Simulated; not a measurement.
**B₄N₃ (doublet): density, localisation and related maps**

```xyz
7

B    -1.0378   -0.5903   -0.1712
B    -0.0649   -0.2595    1.3804
B     0.4097    0.4132   -1.0571
B     1.1091    0.5544    0.6616
N    -0.7421   -0.2092   -1.4504
N     1.5552    1.0107   -0.5333
N    -1.2292   -0.9192    1.1699
```

Geometry: PBE-D4/def2-SVP; not at a stationary point (largest force 1.0 eV/Å).

All numbers below come from UKS PBE0-D4/def2-TZVP.

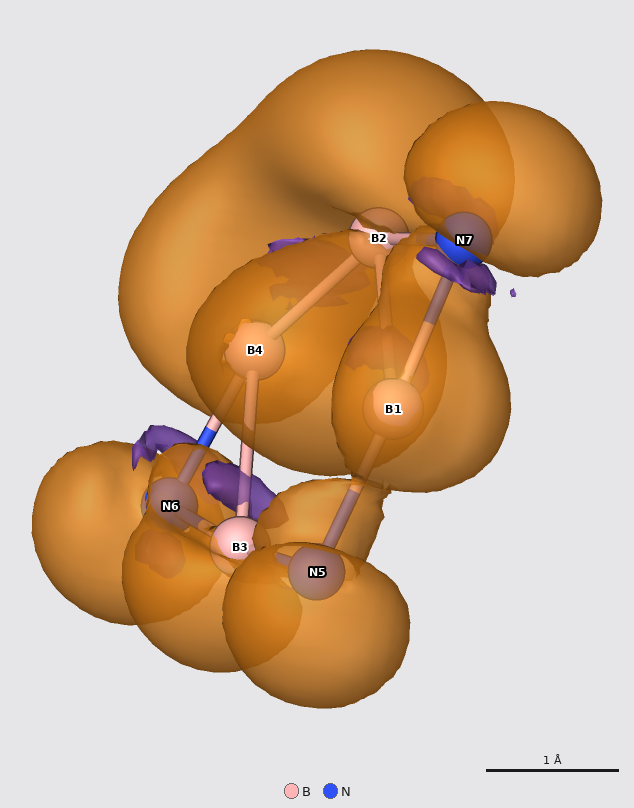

Figure 1. Isosurfaces of the spin density at +0.015 (orange) and −0.015 e/Å³ (purple), seen at an oblique angle.

**Which atoms carry the spin?**

The unpaired spin (1 electron) lies mostly on B2 (about 0.3), B4 (about 0.3), N7 (about 0.1), N6 (about 0.1) and N5 (about 0.1), in electrons by Hirshfeld's partition.

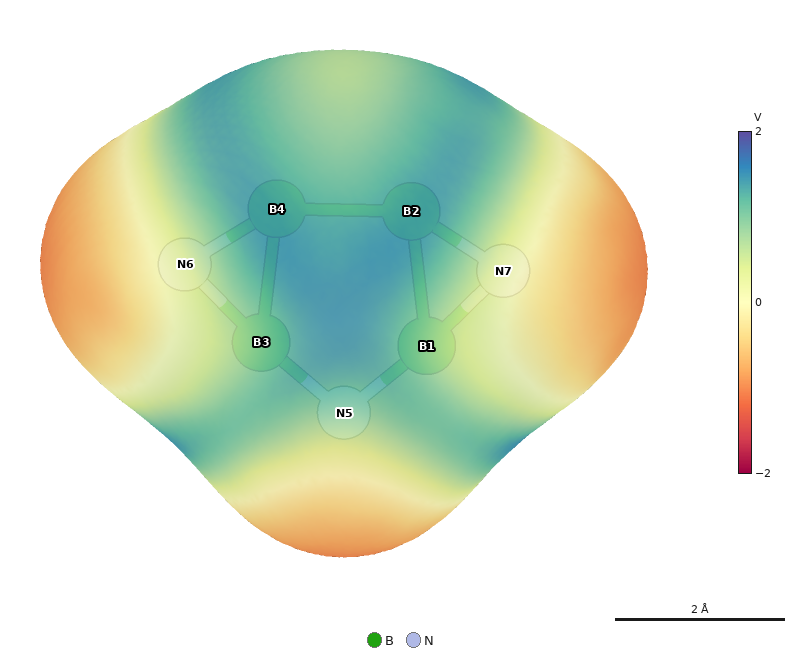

Figure 2. The electrostatic potential painted on the density surface at 0.002 e/bohr³, seen at a tilt; red is negative and blue positive.

**Describe the electrostatic potential map.**

The most negative region (about −1.1 V) lies over N5, the most positive (about +1.5 V) over B1, B2, B3 and B4. N5 is a likely acceptor of a hydrogen bond.

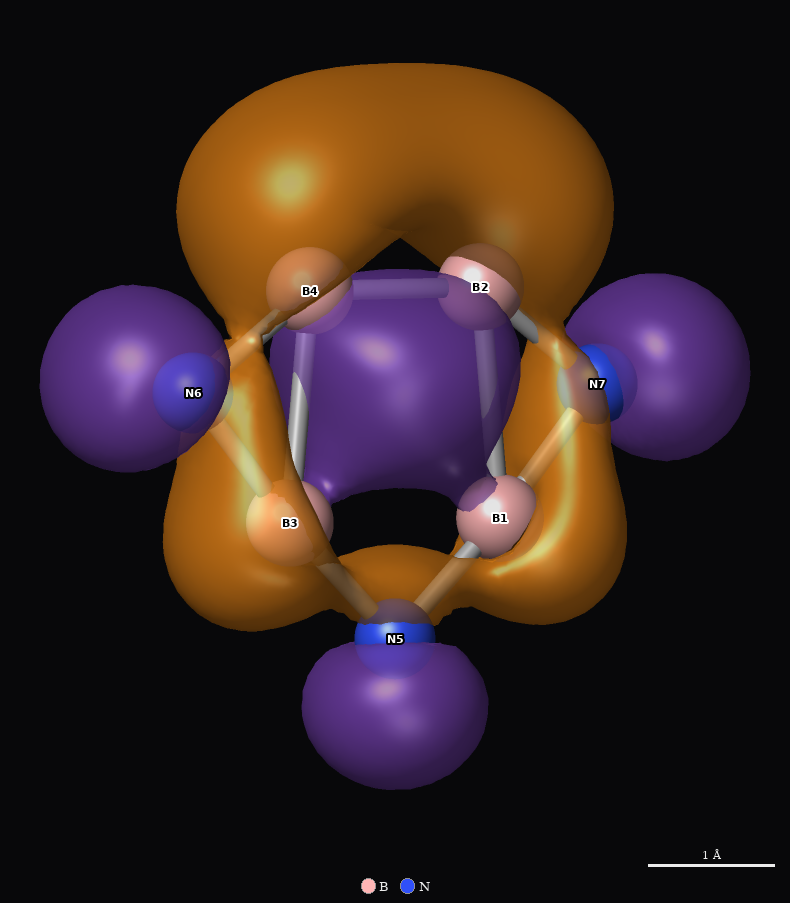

Figure 3. One frontier orbital at ±0.1 Å⁻³ᐟ² (orange and purple are the two phases), seen at a tilt.

**Which orbital is it: HOMO (α) or LUMO (α)?**

The HOMO (α), at −5.96 eV. Its weight (Hirshfeld) is mainly on B2 (about 25 %), B4 (about 25 %), N7 (about 15 %), N6 (about 15 %), N5 (about 10 %), B1 (about 5 %) and B3 (about 5 %); it is symmetric in the molecular plane (an in-plane orbital: σ, lone-pair or in-plane π type).

The PBE0-D4/def2-TZVP single point behind this (7 atoms in its input) took 2 s of wall time on 4 threads of AMD EPYC 9R45. The command was `dft run in.yaml --threads 4 --pin off --events-out ev --progress --plain --max-ram 4787MiB`. The host was shared, so the time is rough. The program was a development build.
